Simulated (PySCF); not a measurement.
## Electronic structure of C4H13NOSi in real space

```xyz
20

C     2.3306    1.3638    1.0996
O     1.0378    0.8568    0.9653
Si    0.4691    0.0918   -0.4129
C     1.2899   -1.5776   -0.5923
N    -1.2437   -0.0663   -0.3362
C    -1.9137   -1.1991    0.2480
C    -2.0852    1.0928   -0.4968
H     2.6314    1.9879    0.2353
H     2.3814    1.9954    2.0007
H     3.0864    0.5627    1.2115
H     0.8039    0.9844   -1.5692
H     1.1804   -2.1865    0.3185
H     2.3691   -1.4446   -0.7701
H     0.8766   -2.1397   -1.4438
H    -2.7872   -1.4988   -0.3616
H    -2.2845   -0.9940    1.2723
H    -1.2425   -2.0679    0.3057
H    -1.5318    1.9081   -0.9875
H    -2.4645    1.4815    0.4692
H    -2.9641    0.8614   -1.1280
```

Geometry: PBE0-D3(BJ)/def2-SVP.

Computed with PBE0/pcSseg-1, SCF density, gas phase, non-relativistic (PySCF 2.14.0).

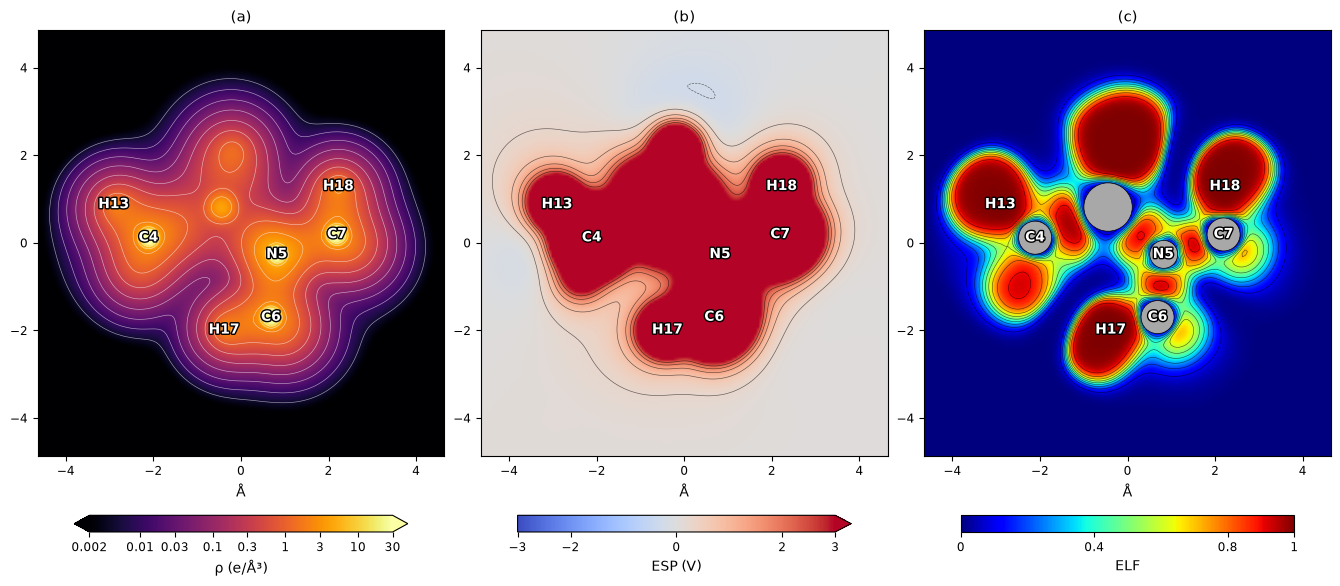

Figure 1. (a) total electron density; (b) molecular electrostatic potential; (c) ELF on the plane of atoms C6, N5 and C7. Grey discs cover the atomic cores in the ELF map.

Read the bonding off the picture.

- The plane passes through C, N and H nuclei.
- C–N (1.44 Å): the density is about 1.9 e/Å³ at the midpoint; the ELF peaks at about 0.90 between the atoms; a shared electron pair.
- C–H (1.10 Å): ρ is about 2 e/Å³ halfway; the ELF climbs to about 1 towards the hydrogen, as it does in any bond to H; an ordinary covalent bond to hydrogen.
- The potential has no marked negative region in this plane.

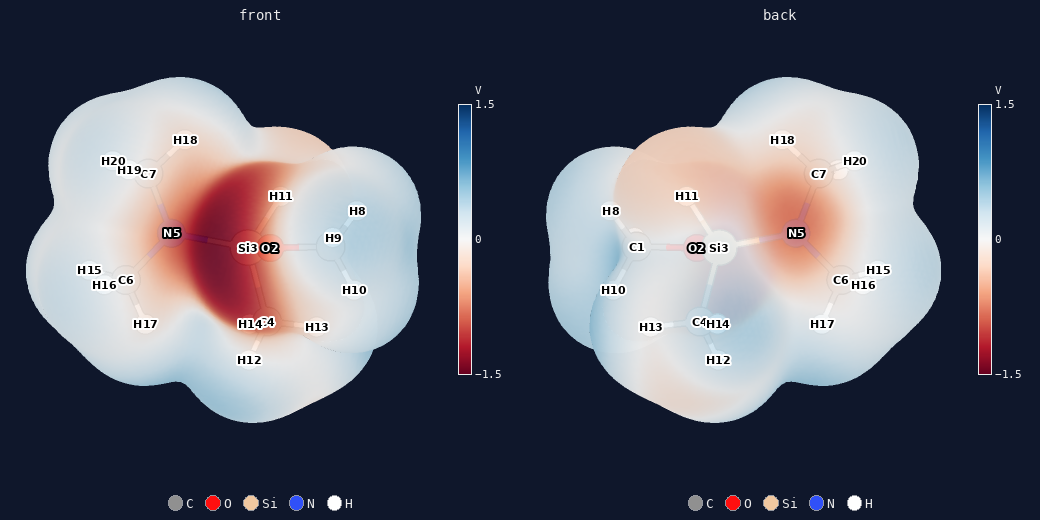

Figure 2. The electrostatic potential painted on the density surface at 0.001 e/bohr³, seen from the front and from behind; the colour scale runs from red (negative) to blue (positive).

Describe the electrostatic potential map.

The most negative region (about −1.4 V) lies over O2, the most positive (about +0.6 V) over C1, Si3, H13 and H17. O2 is a likely acceptor of a hydrogen bond.

Timing: the PBE0/pcSseg-1 NMR shielding run behind this (20 atoms in its input) took 28 s of wall time on one thread of Arm Neoverse V2, with a peak memory of 0.98 GiB. The host was shared, so the time is rough.
